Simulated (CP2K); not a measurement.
**Si3H8 (trisilane): BLYP-D3(BJ)/DZVP-MOLOPT-SR-GTH (core potential)**

What is the energy change on altering one bond length of Si3H8 (trisilane) at BLYP-D3(BJ)/DZVP-MOLOPT-SR-GTH (core potential)? 

The results are computed with CP2K 2026.2.

## Step 1: The structure to begin with

Si3H8: 11 atoms, total charge 0, spin state singlet. As SMILES, `[SiH3][SiH2][SiH3]`. The shape is that of a PBE0-D4/def2-TZVP optimisation.

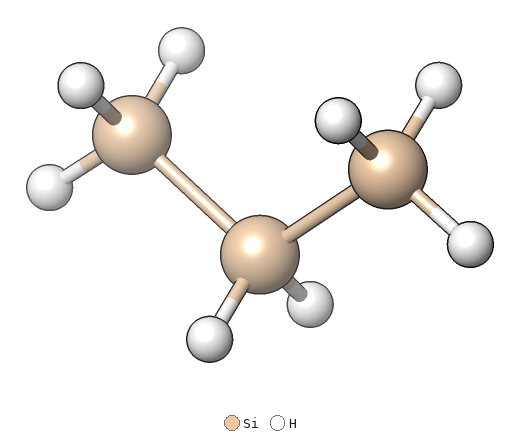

Viewed from a chosen angle; silicon light orange, hydrogen white.

## Step 2: A single-point energy at BLYP-D3(BJ)/DZVP-MOLOPT-SR-GTH (core potential)

gas.inp reads:

```
&FORCE_EVAL
 METHOD QS
 &DFT
  BASIS_SET_FILE_NAME BASIS_MOLOPT
  POTENTIAL_FILE_NAME GTH_POTENTIALS
  CHARGE 0
  MULTIPLICITY 1
  &QS
   METHOD GPW
   EPS_DEFAULT 1.0E-10
  &END QS
  &MGRID
   CUTOFF 400
   REL_CUTOFF 50
   NGRIDS 4
  &END MGRID
  &POISSON
   PERIODIC NONE
   POISSON_SOLVER MULTIPOLE
  &END POISSON
  &SCF
   SCF_GUESS ATOMIC
   EPS_SCF 1.0E-06
   MAX_SCF 80
   ADDED_MOS 5
   &DIAGONALIZATION
    ALGORITHM STANDARD
   &END DIAGONALIZATION
   &MIXING
    METHOD DIRECT_P_MIXING
    ALPHA 0.4
   &END MIXING
  &END SCF
  &XC
   &XC_FUNCTIONAL BLYP
   &END XC_FUNCTIONAL
   &VDW_POTENTIAL
    POTENTIAL_TYPE PAIR_POTENTIAL
    &PAIR_POTENTIAL
     TYPE DFTD3(BJ)
     PARAMETER_FILE_NAME dftd3.dat
     REFERENCE_FUNCTIONAL BLYP
     R_CUTOFF 15
    &END PAIR_POTENTIAL
   &END VDW_POTENTIAL
  &END XC
  &PRINT
   &MOMENTS
    PERIODIC F
    REFERENCE COM
    MAX_MOMENT 1
   &END MOMENTS
   &MO ON
    ENERGIES T
    OCCUPATION_NUMBERS T
    NDIGITS 6
    &EACH
     QS_SCF 0
    &END EACH
    ADD_LAST NUMERIC
   &END MO
   &HIRSHFELD OFF
   &END HIRSHFELD
  &END PRINT
 &END DFT
 &SUBSYS
  &CELL
   ABC [angstrom] 12.2 11.3 10.7
   PERIODIC NONE
  &END CELL
  &COORD
   Si    -1.292570     1.366730    -0.525270
   Si    -0.462570    -0.807300    -0.296320
   Si     1.631930    -0.774400     0.742750
   H     -2.625850     1.367720    -1.185120
   H     -0.354030     2.180440    -1.344070
   H     -1.422540     2.000090     0.814640
   H     -0.343400    -1.440160    -1.640160
   H     -1.410380    -1.620800     0.516390
   H      1.515950    -0.154940     2.090430
   H      2.583820     0.031780    -0.068050
   H      2.179610    -2.149160     0.894770
  &END COORD
  &TOPOLOGY
   &CENTER_COORDINATES
   &END CENTER_COORDINATES
  &END TOPOLOGY
  &KIND Si
   BASIS_SET DZVP-MOLOPT-SR-GTH-q4
   POTENTIAL GTH-BLYP-q4
  &END KIND
  &KIND H
   BASIS_SET DZVP-MOLOPT-SR-GTH-q1
   POTENTIAL GTH-BLYP-q1
  &END KIND
 &END SUBSYS
&END FORCE_EVAL
&GLOBAL
 PROJECT gas
 RUN_TYPE ENERGY
 PRINT_LEVEL MEDIUM
&END GLOBAL
```

The run is started by

```
$ OMP_NUM_THREADS=1 cp2k.psmp -i gas.inp > gas.out 2>&1
```

The program printed (excerpt; [...] marks lines left out):

```text
CP2K| version string:                                       CP2K version 2026.2
[...]
 GLOBAL| Method name                                                        CP2K
[...]
 GLOBAL| Run type                                                         ENERGY
[...]
 DFT| Spin restricted Kohn-Sham (RKS) calculation                            RKS
 DFT| Multiplicity                                                             1
[...]
 DFT| Charge                                                                   0
[...]
 FUNCTIONAL| BECKE88:
 FUNCTIONAL| LYP:
[...]
 QS| Method:                                                                 GPW
[...]
 QS| Density cutoff [a.u.]:                                                200.0
[...]
 QS| Relative density cutoff [a.u.]:                                        25.0
[...]
                             - Atoms:                                         11
[...]
                             - Spherical basis functions:                     79
[...]
 Number of electrons:                                                         20
[...]
     1 P_Mix/Diag. 0.40E+00    1.2     1.16704706       -15.2574416323 -1.53E+01
[...]
    13 DIIS/Diag.  0.82E-07    1.4     0.00000005       -16.3983573095 -5.22E-12
  *** SCF run converged in    13 steps ***
[...]
  Overlap energy of the core charge distribution:               0.00000006731880
  Self energy of the core charge distribution:                -42.05776895537820
  Core Hamiltonian energy:                                     10.48495504801019
  Hartree energy:                                              21.49430457169581
  Exchange-correlation energy:                                 -6.29967061330007
  Dispersion energy:                                           -0.02017742784234
  Total energy:                                               -16.39835730949581
[...]
                     Mulliken Population Analysis
 #  Atom  Element  Kind  Atomic population                           Net charge
       1     Si       1          4.129856                             -0.129856
       2     Si       1          4.046142                             -0.046142
       3     Si       1          4.129660                             -0.129660
       4     H        2          0.962301                              0.037699
       5     H        2          0.961686                              0.038314
       6     H        2          0.961642                              0.038358
       7     H        2          0.961586                              0.038414
       8     H        2          0.961588                              0.038412
       9     H        2          0.961598                              0.038402
      10     H        2          0.961681                              0.038319
      11     H        2          0.962260                              0.037740
 # Total charge                             20.000000                 -0.000000
[...]
  Dipole moment [Debye]
    X= -0.3374613E-01 Y= -0.6374124E-01 Z= -0.1891441E-01  Total=      0.0745621
 ENERGY| Total FORCE_EVAL ( QS ) energy [hartree]            -16.398357309495815
[...]
```

Run time: 19 s. Hardware: 1 thread of Arm Neoverse V2, shared host; peak memory 1.1 GiB.

## Step 3: The distorted shape at the same level

gas.inp reads:

```
&GLOBAL
  PROJECT_NAME gas
  RUN_TYPE ENERGY
  PRINT_LEVEL MEDIUM
&END
&FORCE_EVAL
  METHOD QS
  &DFT
    BASIS_SET_FILE_NAME BASIS_MOLOPT
    POTENTIAL_FILE_NAME GTH_POTENTIALS
    &QS
      METHOD GPW
      EPS_DEFAULT 1.0E-10
    &END
    &MGRID
      CUTOFF 400
      REL_CUTOFF 50
      NGRIDS 4
    &END
    &POISSON
      PERIODIC NONE
      POISSON_SOLVER MULTIPOLE
    &END
    &SCF
      SCF_GUESS ATOMIC
      EPS_SCF 1.0E-06
      MAX_SCF 30
      &OT
        MINIMIZER DIIS
        PRECONDITIONER FULL_SINGLE_INVERSE
      &END
      &OUTER_SCF
        EPS_SCF 1.0E-06
        MAX_SCF 8
      &END
    &END
    &XC
      &XC_FUNCTIONAL BLYP
      &END
      &VDW_POTENTIAL
        POTENTIAL_TYPE PAIR_POTENTIAL
        &PAIR_POTENTIAL
          TYPE DFTD3(BJ)
          PARAMETER_FILE_NAME dftd3.dat
          REFERENCE_FUNCTIONAL BLYP
          R_CUTOFF 15
        &END
      &END
    &END
    &PRINT
      &MOMENTS
        PERIODIC F
        REFERENCE COM
        MAX_MOMENT 1
      &END
      &MO_CUBES
        NLUMO 3
        NHOMO -1
        WRITE_CUBE F
      &END
      &HIRSHFELD OFF
      &END
    &END
  &END
  &SUBSYS
    &CELL
      ABC 12.3 11.7 10.7
      PERIODIC NONE
    &END
    &COORD
      Si     4.816189     7.364159     4.565249
      Si     5.770702     4.863991     4.828545
      Si     7.865202     4.896891     5.867615
      H      3.482909     7.365149     3.905399
      H      5.754729     8.177869     3.746449
      H      4.686219     7.997519     5.905159
      H      5.889872     4.231131     3.484705
      H      4.822892     4.050491     5.641255
      H      7.749222     5.516351     7.215295
      H      8.817092     5.703071     5.056815
      H      8.412882     3.522131     6.019635
    &END
    &KIND Si
      BASIS_SET DZVP-MOLOPT-SR-GTH-q4
      POTENTIAL GTH-BLYP-q4
    &END
    &KIND H
      BASIS_SET DZVP-MOLOPT-SR-GTH-q1
      POTENTIAL GTH-BLYP-q1
    &END
  &END
&END
```

The run is started by

```
$ OMP_NUM_THREADS=1 cp2k.psmp gas.inp > gas.out
```

The program printed (excerpt; [...] marks lines left out):

```text
CP2K| version string:                                       CP2K version 2026.2
[...]
 GLOBAL| Method name                                                        CP2K
[...]
 GLOBAL| Run type                                                         ENERGY
[...]
 DFT| Spin restricted Kohn-Sham (RKS) calculation                            RKS
 DFT| Multiplicity                                                             1
[...]
 DFT| Charge                                                                   0
[...]
 FUNCTIONAL| BECKE88:
 FUNCTIONAL| LYP:
[...]
 QS| Method:                                                                 GPW
[...]
 QS| Density cutoff [a.u.]:                                                200.0
[...]
 QS| Relative density cutoff [a.u.]:                                        25.0
[...]
                             - Atoms:                                         11
[...]
                             - Spherical basis functions:                     79
[...]
 Number of electrons:                                                         20
[...]
     1 OT DIIS     0.80E-01    1.3     0.11485571       -14.5436904481 -1.45E+01
[...]
    29 OT DIIS     0.80E-01    1.5     0.00000078       -16.3853489118 -1.52E-10
  *** SCF run converged in    29 steps ***
[...]
  Overlap energy of the core charge distribution:               0.00000006731433
  Self energy of the core charge distribution:                -42.05776895537820
  Core Hamiltonian energy:                                     10.35612592600090
  Hartree energy:                                              21.58710307652389
  Exchange-correlation energy:                                 -6.25117086135157
  Dispersion energy:                                           -0.01963816489333
  Total energy:                                               -16.38534891178399
[...]
  Dipole moment [Debye]
    X= -0.1438295E-01 Y= -0.5183808E-01 Z= -0.7753228E-02  Total=      0.0543523
[...]
 HOMO - LUMO gap [eV] :    5.167144
 ENERGY| Total FORCE_EVAL ( QS ) energy [hartree]            -16.385348911783993
[...]
```

It took 44 s on 1 thread of Arm Neoverse V2, shared host; peak memory 1.2 GiB.

## Step 4: Results

Level: BLYP-D3(BJ)/DZVP-MOLOPT-SR-GTH (core potential).

| quantity | value |
| --- | --- |
| first shape: total energy | -16.39836 Eh |
| first shape: dipole moment | 0.07 D |
| first shape: HOMO energy | -6.74 eV |
| first shape: LUMO energy | -0.48 eV |
| first shape: HOMO–LUMO gap | 6.26 eV |
| first shape: dispersion energy | -52.98 kJ/mol |
| distorted shape: total energy | -16.38535 Eh |
| distorted shape: dipole moment | 0.05 D |
| distorted shape: HOMO energy | -6.38 eV |
| distorted shape: LUMO energy | -1.22 eV |
| distorted shape: HOMO–LUMO gap | 5.17 eV |
| distorted shape: dispersion energy | -51.56 kJ/mol |
| energy change with the Si1–Si2 bond stretched from 2.338 to 2.689 Å | 0.354 eV |

With the Si1–Si2 bond stretched from 2.338 to 2.689 Å the energy rises by 0.35 eV (34.2 kJ/mol). The first shape isn't relaxed at this level, so the change isn't measured from a minimum.
